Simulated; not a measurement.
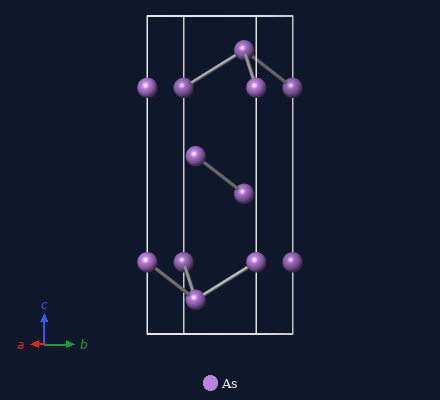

As (R-3m, No. 166): the geometry relaxed at fixed volume with the program, DFT PBE, spin-orbit coupling, plane waves, PAW.

```cif
data_structure
_symmetry_space_group_name_H-M 'P 1'
_symmetry_Int_Tables_number 1
_cell_length_a 3.8062
_cell_length_b 3.8062
_cell_length_c 10.9135
_cell_angle_alpha 90.000
_cell_angle_beta 90.000
_cell_angle_gamma 120.000
_cell_volume 136.92
loop_
_atom_site_label
_atom_site_type_symbol
_atom_site_fract_x
_atom_site_fract_y
_atom_site_fract_z
_atom_site_occupancy
As1 As 0.33333 0.66667 0.89250 1
As2 As 0.00000 0.00000 0.77417 1
As3 As 0.00000 0.00000 0.22583 1
As4 As 0.66667 0.33333 0.10750 1
As5 As 0.66667 0.33333 0.55917 1
As6 As 0.33333 0.66667 0.44083 1
```

What will an integrated-DPC-like image along [310] show? Simulated as the projected potential of neutral atoms (B = 0.3 Å²) blurred by a 0.52 Å probe, the thin-sample limit of integrated differential phase contrast. The display is stretched by a gamma of 0.8; percentages refer to the linear signal. Shot noise was added.

Answer. The columns repeat on an oblique net of 1.25 × 3.66 Å with an angle of 97° (plane group p2). All columns are alike (As). The shortest distance between visible columns is 1.25 Å in projection. Along the beam the structure repeats every 10.07 Å (by the cell; the image doesn't show it).

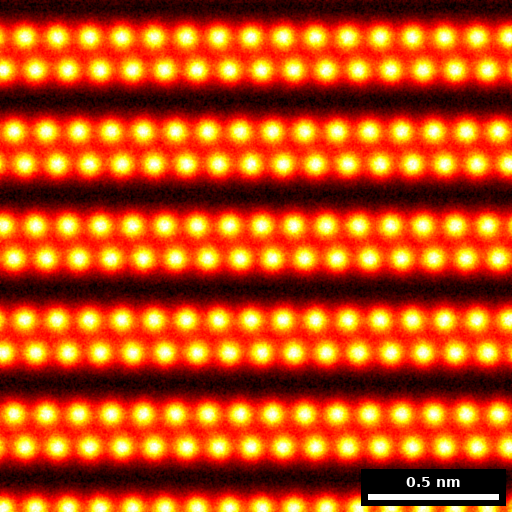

The simulated image.

Cost: a run of the PBE fixed-volume relaxation with spin-orbit coupling behind this (2 atoms in its input) took 14 s (wall time) on 8 threads (processor not recorded). The program was a development build.
